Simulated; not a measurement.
## Nudged elastic band of ZrNH6O3F

The run: nudged elastic band of ZrNH6O3F. Method and program: RKS B3LYP/def2-SVP.

One setting was made poor on purpose. It belongs to a series of runs on one base structure; here: band between the two ends.

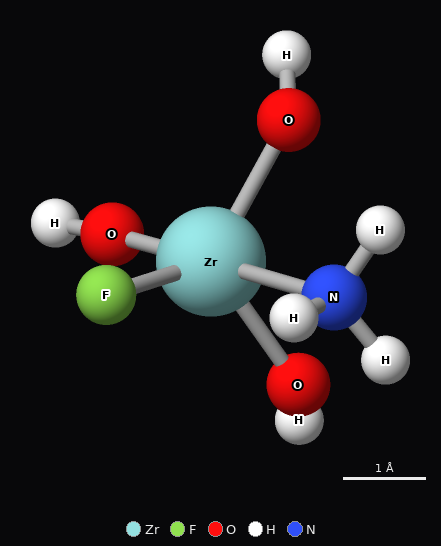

Fig. 1: The structure as given in the input (ball-and-stick view, seen at a tilt). Sticks mark near contacts.

Results in brief

| quantity | value |
| --- | --- |
| outcome | converged |
| highest image above the start | 0.001 eV |
| highest image above the end | −0.001 eV |
| hardware | 4 threads of Arm Neoverse V1, 24 GiB of memory available, shared host |
| wall time | 71 s (CPU time 4.5 min) |
| peak memory | 0.34 GiB |

Notes

A deliberately poor setting: few images. Whether the highest image is a saddle point, and of what order, was not checked.

The input
```yaml
crystal:
  periodic: [false, false, false]
  atoms:
    - { symbol: Zr, position_ang: [0.014732, 0.005759, 0.292564] }
    - { symbol: F, position_ang: [-0.201713, -0.235319, 2.21977] }
    - { symbol: O, position_ang: [1.82161, -0.314319, -0.461429] }
    - { symbol: H, position_ang: [2.164872, -0.992843, -1.051918] }
    - { symbol: O, position_ang: [-1.008783, 1.479481, -0.55172] }
    - { symbol: H, position_ang: [-1.73885, 1.492265, -1.179028] }
    - { symbol: O, position_ang: [-0.945708, -1.54984, -0.362443] }
    - { symbol: H, position_ang: [-1.442314, -2.346488, -0.554273] }
    - { symbol: "N", position_ang: [1.236694, 1.965157, 1.15807] }
    - { symbol: H, position_ang: [2.204313, 1.935002, 0.83132] }
    - { symbol: H, position_ang: [0.810992, 2.823543, 0.803304] }
    - { symbol: H, position_ang: [1.249354, 2.017403, 2.178282] }
basis:
  gaussian: { orbitals: def2-SVP }
hamiltonian:
  xc: b3lyp
neb:
  order_check: false
  images: 1
  f_tol: 0.05
  max_iterations: 60
  climbing: true
  final_atoms:
    - { symbol: Zr, position_ang: [0.00643422, 0.0130365, 0.28639005] }
    - { symbol: F, position_ang: [-0.29331064, -0.16560933, 2.2093027] }
    - { symbol: O, position_ang: [1.83187727, -0.36875475, -0.38368169] }
    - { symbol: H, position_ang: [2.1978451, -1.08332543, -0.91494226] }
    - { symbol: O, position_ang: [-0.95221351, 1.48149835, -0.63610108] }
    - { symbol: H, position_ang: [-1.64178375, 1.48766595, -1.30814995] }
    - { symbol: O, position_ang: [-0.96303558, -1.54046544, -0.36057205] }
    - { symbol: H, position_ang: [-1.47271716, -2.32854199, -0.55428171] }
    - { symbol: "N", position_ang: [1.22344773, 1.97173365, 1.15579934] }
    - { symbol: H, position_ang: [1.92926299, 2.26961745, 0.47933192] }
    - { symbol: H, position_ang: [0.59522218, 2.76263183, 1.312491] }
    - { symbol: H, position_ang: [1.70417017, 1.78031422, 2.03691273] }
  initial_path:
    images:
      - { positions_ang: [[0.014732, 0.005759, 0.292564], [-0.201713, -0.235319, 2.21977], [1.82161, -0.314319, -0.461429], [2.164872, -0.992843, -1.051918], [-1.008783, 1.479481, -0.55172], [-1.73885, 1.492265, -1.179028], [-0.945708, -1.54984, -0.362443], [-1.442314, -2.346488, -0.554273], [1.236694, 1.965157, 1.15807], [2.204313, 1.935002, 0.83132], [0.810992, 2.823543, 0.803304], [1.249354, 2.017403, 2.178282]] }
      - { positions_ang: [[0.00190854, 0.00023568, -0.00281709], [-0.00563011, -0.00732436, 2.32715845], [1.95612489, 0.00622035, -0.68578204], [2.27473839, -0.9448867, -0.80453843], [-0.97411538, 1.68968808, -0.68980051], [-1.93074361, 1.45787222, -0.91605019], [-0.96759328, -1.68848791, -0.70074054], [-1.42379003, -2.15756367, 0.06866954], [1.31190561, 1.98538111, 0.79937089], [2.16670233, 1.84455266, 1.41008604], [1.0102052, 2.96448645, 0.52736875], [0.74548647, 1.1296271, 1.98957413]] }
      - { positions_ang: [[0.00643422, 0.0130365, 0.28639005], [-0.29331064, -0.16560933, 2.2093027], [1.83187727, -0.36875475, -0.38368169], [2.1978451, -1.08332543, -0.91494226], [-0.95221351, 1.48149835, -0.63610108], [-1.64178375, 1.48766595, -1.30814995], [-0.96303558, -1.54046544, -0.36057205], [-1.47271716, -2.32854199, -0.55428171], [1.22344773, 1.97173365, 1.15579934], [1.92926299, 2.26961745, 0.47933192], [0.59522218, 2.76263183, 1.312491], [1.70417017, 1.78031422, 2.03691273]] }
```

Command:
```bash
dft run input.yaml --threads 4 --pin off --max-ram 5120MiB --backend cpu --events-out ev --progress --plain --runs-dir out
```

What the program printed
```
Engine: dft, aarch64-unknown-linux-gnu
Functional definition: B3LYP
  parameter a0 = 0.2
  parameter ax = 0.72
  parameter ac = 0.81
  exchange = (1 - a0 - ax)*slater_x + ax*b88_x + a0*exact_x
  correlation = (1 - ac)*vwn_rpa_c + ac*lyp_c
1400 factors; integrals over basis functions are off by at most 3.9e-4 eV
mean field evaluation 1: about -11705.7116 eV, gradient 1.1e2 eV
mean field evaluation 2: about -11624.5816 eV, gradient 2.3e2 eV
mean field evaluation 4: about -11726.6903 eV, gradient 1.3e1 eV
mean field evaluation 8: about -11727.0362 eV, gradient 2.7e-1 eV
mean field evaluation 16: about -11727.0363 eV, gradient 4.0e-5 eV
mean field -11727.03633900 eV, -430.9606365874 hartree, gradient 4.0e-5 eV, S^2 0.000000; 0 other end points of the search recorded, 0 dependent functions left out
the calculation of the forces begins
reference -11727.03670701 eV, -430.9606501118 hartree; 29, 29 occupied and 102, 102 virtual orbitals, 1400 factors
1400 factors; integrals over basis functions are off by at most 3.6e-4 eV
mean field evaluation 32: about -11727.0342 eV, gradient 7.3e-5 eV
mean field -11727.03416972 eV, -430.9605568680 hartree, gradient 4.0e-5 eV, S^2 0.000000; 0 other end points of the search recorded, 0 dependent functions left out
[... from here on the field's lines of each further geometry are left out, up to the last ...]
NEB iter   1: max|band force component| = 3.246e0 eV/Å  barrier→ = 4.7158 eV  barrier← = 4.7136 eV  Δτ_max = 0.2000 Å  (87 SCF iters)
NEB iter   2: max|band force component| = 2.982e0 eV/Å  barrier→ = 2.5366 eV  barrier← = 2.5344 eV  Δτ_max = 0.2000 Å  (37 SCF iters)
NEB iter   3: max|band force component| = 1.998e0 eV/Å  barrier→ = 1.4012 eV  barrier← = 1.3990 eV  Δτ_max = 0.1920 Å  (37 SCF iters)
NEB iter   4: max|band force component| = 2.472e0 eV/Å  barrier→ = 0.7660 eV  barrier← = 0.7639 eV  Δτ_max = 0.0920 Å  (37 SCF iters)
NEB iter   5: max|band force component| = 1.449e0 eV/Å  barrier→ = 0.5638 eV  barrier← = 0.5616 eV  Δτ_max = 0.0952 Å  (30 SCF iters)
NEB iter   6: max|band force component| = 8.872e-1 eV/Å  barrier→ = 0.3904 eV  barrier← = 0.3883 eV  Δτ_max = 0.1965 Å  (30 SCF iters)
NEB iter   7: max|band force component| = 3.098e0 eV/Å  barrier→ = 0.3734 eV  barrier← = 0.3712 eV  Δτ_max = 0.0981 Å  (37 SCF iters)
NEB iter   8: max|band force component| = 4.544e-1 eV/Å  barrier→ = 0.1568 eV  barrier← = 0.1546 eV  CI = image 1  Δτ_max = 0.1950 Å  (30 SCF iters)
NEB iter   9: max|band force component| = 6.922e-1 eV/Å  barrier→ = 0.1081 eV  barrier← = 0.1060 eV  CI = image 1  Δτ_max = 0.1003 Å  (29 SCF iters)
NEB iter  10: max|band force component| = 5.155e-1 eV/Å  barrier→ = 0.0744 eV  barrier← = 0.0722 eV  CI = image 1  Δτ_max = 0.1960 Å  (31 SCF iters)
NEB iter  11: max|band force component| = 4.766e-1 eV/Å  barrier→ = 0.0418 eV  barrier← = 0.0397 eV  CI = image 1  Δτ_max = 0.1329 Å  (31 SCF iters)
NEB iter  12: max|band force component| = 3.289e-1 eV/Å  barrier→ = 0.0243 eV  barrier← = 0.0221 eV  CI = image 1  Δτ_max = 0.1237 Å  (29 SCF iters)
NEB iter  13: max|band force component| = 1.015e-1 eV/Å  barrier→ = 0.0175 eV  barrier← = 0.0153 eV  CI = image 1  Δτ_max = 0.0767 Å  (29 SCF iters)
NEB iter  14: max|band force component| = 1.621e-1 eV/Å  barrier→ = 0.0132 eV  barrier← = 0.0110 eV  CI = image 1  Δτ_max = 0.0385 Å  (31 SCF iters)
NEB iter  15: max|band force component| = 1.506e-1 eV/Å  barrier→ = 0.0116 eV  barrier← = 0.0094 eV  CI = image 1  Δτ_max = 0.0654 Å  (33 SCF iters)
NEB iter  16: max|band force component| = 5.884e-2 eV/Å  barrier→ = 0.0083 eV  barrier← = 0.0061 eV  CI = image 1  Δτ_max = 0.0693 Å  (31 SCF iters)
NEB iter  17: max|band force component| = 6.778e-2 eV/Å  barrier→ = 0.0069 eV  barrier← = 0.0047 eV  CI = image 1  Δτ_max = 0.0348 Å  (32 SCF iters)
NEB iter  18: max|band force component| = 9.513e-2 eV/Å  barrier→ = 0.0056 eV  barrier← = 0.0035 eV  CI = image 1  Δτ_max = 0.0346 Å  (32 SCF iters)
NEB iter  19: max|band force component| = 7.680e-2 eV/Å  barrier→ = 0.0049 eV  barrier← = 0.0027 eV  CI = image 1  Δτ_max = 0.0694 Å  (32 SCF iters)
NEB iter  20: max|band force component| = 7.905e-2 eV/Å  barrier→ = 0.0033 eV  barrier← = 0.0011 eV  CI = image 1  Δτ_max = 0.0282 Å  (31 SCF iters)
NEB iter  21: max|band force component| = 9.037e-2 eV/Å  barrier→ = 0.0026 eV  barrier← = 0.0004 eV  CI = image 1  Δτ_max = 0.0140 Å  (32 SCF iters)
NEB iter  22: max|band force component| = 7.767e-2 eV/Å  barrier→ = 0.0019 eV  barrier← = -0.0003 eV  CI = image 1  Δτ_max = 0.0103 Å  (33 SCF iters)
NEB iter  23: max|band force component| = 5.003e-2 eV/Å  barrier→ = 0.0016 eV  barrier← = -0.0006 eV  CI = image 1  Δτ_max = 0.0123 Å  (33 SCF iters)
the calculation of the forces begins
reference -11727.03537428 eV, -430.9606011348 hartree; 29, 29 occupied and 102, 102 virtual orbitals, 1400 factors
1400 factors; integrals over basis functions are off by at most 3.9e-4 eV
mean field evaluation 224: about -11726.6893 eV, gradient 1.3e1 eV
mean field -11727.03500500 eV, -430.9605875638 hartree, gradient 9.4e-6 eV, S^2 0.000000; 1 other end points of the search recorded, 0 dependent functions left out
the calculation of the forces begins
reference -11727.03537428 eV, -430.9606011348 hartree; 29, 29 occupied and 102, 102 virtual orbitals, 1400 factors
NEB iter  24: max|band force component| = 3.163e-2 eV/Å  barrier→ = 0.0013 eV  barrier← = -0.0008 eV  CI = image 1  Δτ_max = 0.0000 Å  (62 SCF iters)
```

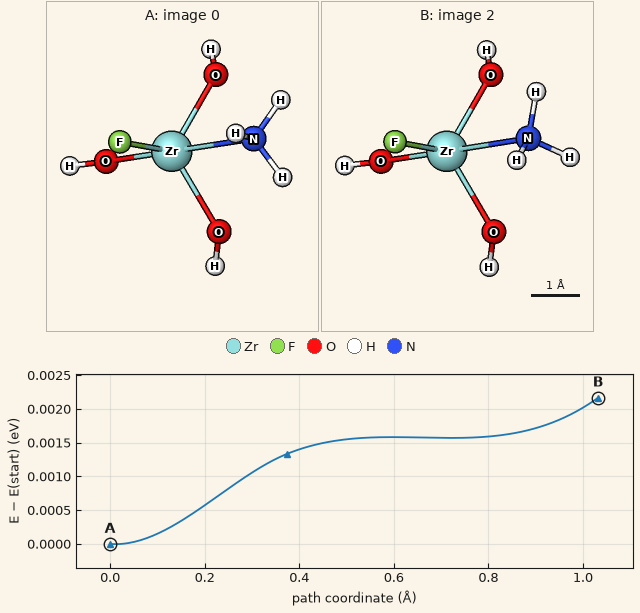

Fig. 2: Images of the last band (counted from 0; ball-and-stick, seen at a tilt) above the energy along the path; the line is a cubic interpolation that uses the forces. No image lies above both ends; the end is 0.002 eV above the start. The path is 1.03 Å long. The band converged in 24 iterations.

```
Total energy: -11727.03537428 eV, -430.9606011348 hartree
Atom 0 at     0.021040     0.001380     0.291313 Å, force    -0.007825     0.006169     0.006973 eV/Å
Atom 1 at    -0.186749    -0.250809     2.217823 Å, force    -0.000340     0.001915    -0.007040 eV/Å
Atom 2 at     1.814816    -0.353533    -0.464802 Å, force     0.010579     0.014625     0.006482 eV/Å
Atom 3 at     2.196333    -1.025123    -1.037995 Å, force    -0.005617    -0.009959    -0.005385 eV/Å
Atom 4 at    -0.974499     1.505136    -0.545518 Å, force    -0.010555    -0.024309    -0.007930 eV/Å
Atom 5 at    -1.701816     1.468973    -1.176617 Å, force     0.006336     0.016149     0.007682 eV/Å
Atom 6 at    -0.996308    -1.513362    -0.372476 Å, force     0.010099     0.000320     0.000496 eV/Å
Atom 7 at    -1.510175    -2.295507    -0.577261 Å, force    -0.006030    -0.002702    -0.001286 eV/Å
Atom 8 at     1.241641     1.962294     1.161781 Å, force     0.002099     0.015869    -0.031628 eV/Å
Atom 9 at     2.138074     2.059778     0.680985 Å, force    -0.006885    -0.005853     0.006605 eV/Å
Atom 10 at     0.696140     2.807479     0.980569 Å, force     0.004837    -0.013340     0.003455 eV/Å
Atom 11 at     1.426702     1.913095     2.164697 Å, force     0.003301     0.001117     0.021577 eV/Å
Dipole moment:     0.210558     0.263861    -0.285922 e Å
this run last wrote the band of iteration 24 to [file]
```

The last band as extended XYZ (Å, eV, eV/Å)
```
12
Properties=species:S:1:pos:R:3:forces:R:3 image=0 energy=-11727.03634
Zr    0.0147    0.0058    0.2926   -0.0116  -0.0205  -0.0026
F    -0.2017   -0.2353    2.2198    0.0000  -0.0005  -0.0078
O     1.8216   -0.3143   -0.4614    0.0013   0.0017  -0.0014
H     2.1649   -0.9928   -1.0519   -0.0039   0.0009   0.0043
O    -1.0088    1.4795   -0.5517    0.0020   0.0012  -0.0010
H    -1.7389    1.4923   -1.1790    0.0019  -0.0037   0.0045
O    -0.9457   -1.5498   -0.3624    0.0003   0.0040   0.0027
H    -1.4423   -2.3465   -0.5543    0.0014   0.0022  -0.0020
N     1.2367    1.9652    1.1581    0.0141   0.0232   0.0118
H     2.2043    1.9350    0.8313    0.0007  -0.0033  -0.0028
H     0.8110    2.8235    0.8033   -0.0040  -0.0016  -0.0035
H     1.2494    2.0174    2.1783   -0.0023  -0.0037  -0.0023
12
Properties=species:S:1:pos:R:3:forces:R:3 image=1 energy=-11727.03500
Zr    0.0210    0.0014    0.2913   -0.0078   0.0062   0.0070
F    -0.1867   -0.2508    2.2178   -0.0003   0.0019  -0.0070
O     1.8148   -0.3535   -0.4648    0.0106   0.0146   0.0065
H     2.1963   -1.0251   -1.0380   -0.0056  -0.0100  -0.0054
O    -0.9745    1.5051   -0.5455   -0.0106  -0.0243  -0.0079
H    -1.7018    1.4690   -1.1766    0.0063   0.0161   0.0077
O    -0.9963   -1.5134   -0.3725    0.0101   0.0003   0.0005
H    -1.5102   -2.2955   -0.5773   -0.0060  -0.0027  -0.0013
N     1.2416    1.9623    1.1618    0.0021   0.0159  -0.0316
H     2.1381    2.0598    0.6810   -0.0069  -0.0059   0.0066
H     0.6961    2.8075    0.9806    0.0048  -0.0133   0.0035
H     1.4267    1.9131    2.1647    0.0033   0.0011   0.0216
12
Properties=species:S:1:pos:R:3:forces:R:3 image=2 energy=-11727.03417
Zr    0.0064    0.0130    0.2864   -0.0075  -0.0113   0.0168
F    -0.2933   -0.1656    2.2093    0.0027   0.0010  -0.0115
O     1.8319   -0.3688   -0.3837    0.0056  -0.0020  -0.0060
H     2.1978   -1.0833   -0.9149   -0.0061   0.0071   0.0062
O    -0.9522    1.4815   -0.6361   -0.0135   0.0015  -0.0187
H    -1.6418    1.4877   -1.3081    0.0117   0.0004   0.0138
O    -0.9630   -1.5405   -0.3606   -0.0069  -0.0072  -0.0030
H    -1.4727   -2.3285   -0.5543    0.0085   0.0114   0.0030
N     1.2234    1.9717    1.1558    0.0071   0.0167  -0.0047
H     1.9293    2.2696    0.4793   -0.0068  -0.0029   0.0119
H     0.5952    2.7626    1.3125    0.0065  -0.0153  -0.0049
H     1.7042    1.7803    2.0369   -0.0013   0.0006  -0.0029
```
